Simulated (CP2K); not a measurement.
# Core excitations of hydrogen cyanide at the C K edge

Hydrogen cyanide (CHN) as a free molecule: its C 1s excitations, computed by linear-response time-dependent DFT in CP2K (PBE with 45 % exact exchange, aug-cc-pVTZ basis) at a relaxed geometry; the core level is corrected by the GW2X method. Each line is drawn as a Gaussian of 0.4 eV full width. The dashed line marks the ionisation threshold.

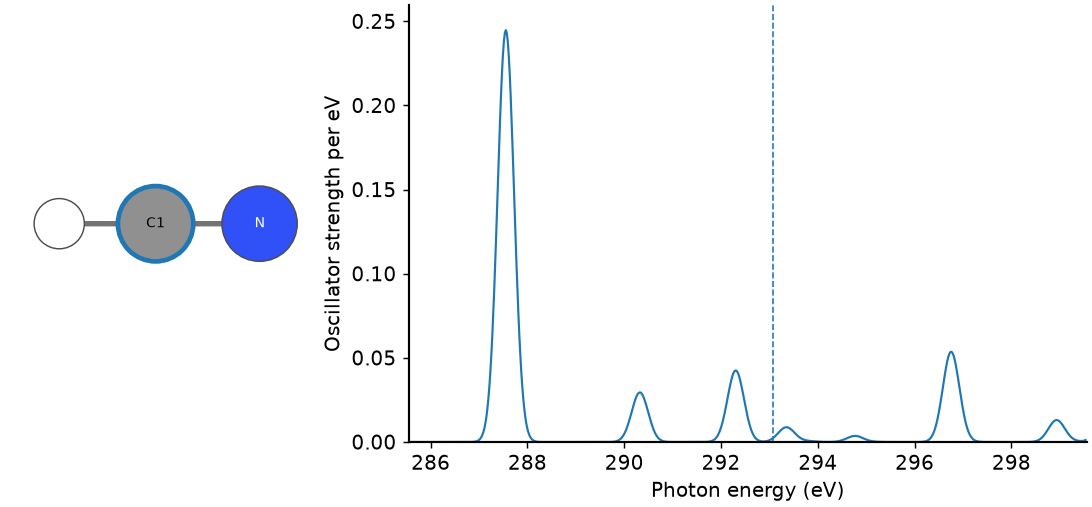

The first maximum lies at 287.6 eV, 5.5 eV below the threshold at 293.1 eV. C 1s lines computed in this way lie anywhere from about right to 2.5 eV too high, depending on the molecule; vibrations are left out. Above the threshold the continuum is cut into single lines by the finite basis, so their positions mean little.

The run (CP2K, core-level spectrum, PBEh(45%), all-electron, CHN, 3 atoms, basis aug-cc-pVTZ) took 15 s on 2 threads of Arm Neoverse V1, shared host.
